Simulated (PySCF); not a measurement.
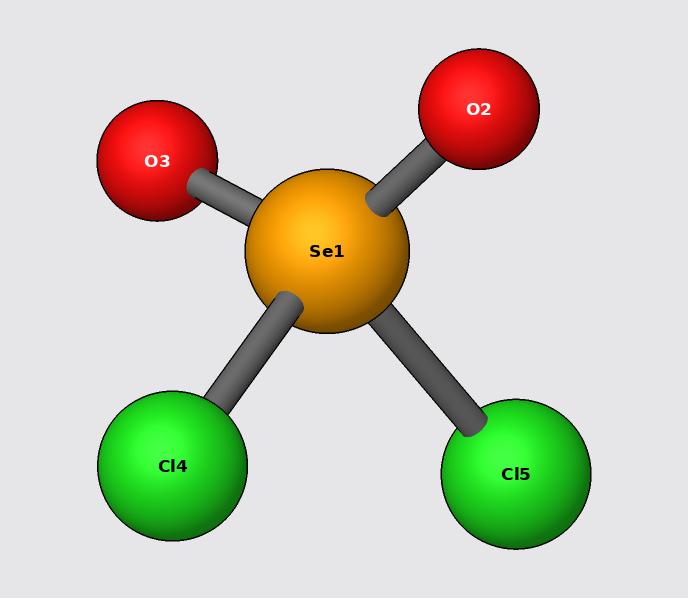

The questions are on atomic polar tensor charges. The computed structure is the end point of a PBE0/def2-SVP optimisation. Properties computed with RKS-based PBE0, Se def2-SVP, O def2-SVP, Cl def2-SVP; non-relativistic; density fitting (PySCF 2.14.0).

Give the atomic polar tensor charges atom by atom.

```json
{"atom": "Se1", "value (e)": "2.14"}
{"atom": "O2", "value (e)": "−0.63"}
{"atom": "O3", "value (e)": "−0.63"}
{"atom": "Cl4", "value (e)": "−0.44"}
{"atom": "Cl5", "value (e)": "−0.44"}
```

Time and hardware: the PySCF run behind this (5 atoms in its input) took 75 s (wall time) on 2 threads of Arm Neoverse N1. The host was shared with other jobs, which can slow a run.
